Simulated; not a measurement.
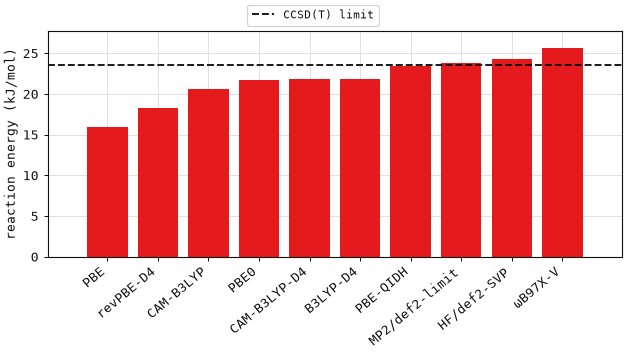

Electronic reaction energy of ZnSiH₃OBr ([ZnH][O][SiH2]Br) + BSiH₄Cl (B[SiH2]Cl) → ZnSiH₄O ([SiH3][O][ZnH]) + BSiH₃BrCl (Cl[SiH2]BBr) (SMILES in brackets) at several levels (functionals in def2-TZVPP unless a basis is named), isolated molecules at PBE0-D4 triple-zeta geometries, minima by their frequencies, no zero-point or thermal terms. The line is frozen-core CCSD(T) at the basis limit (MP2 extrapolated from triple and quadruple zeta, plus CCSD(T) less MP2 in a smaller set). Choice of cores on heavy atoms: Zn/Cu 3s3p. PBE-QIDH holds a correlation term that converges slowly with the basis, so part of the distance to the limit is basis error. No dispersion term is added to PBE, CAM-B3LYP, PBE0 and PBE-QIDH. The distance of HF/def2-SVP to the limit includes basis error. The limit lies 4.8 kJ/mol from CCSD(T)/def2-TZVPP, so the line itself is uncertain by a part of that.

### What range do the values span, the line included?

From 16.0 kJ/mol (PBE) to 25.7 kJ/mol (ωB97X-V).

### What do zero-point energy and temperature add?

Zero-point change −1.0 kJ/mol; at 298.15 K and 1 bar the CCSD(T) limit plus thermal terms gives an enthalpy of reaction of 23.0 and a free energy of 17.5 kJ/mol (harmonic PBE0-D4 modes, ideal gas).

Caveats: no scalar relativity up to krypton; outer-core shells are correlated without core-valence functions, which makes the correlated values less sure; one conformer of each flexible molecule.
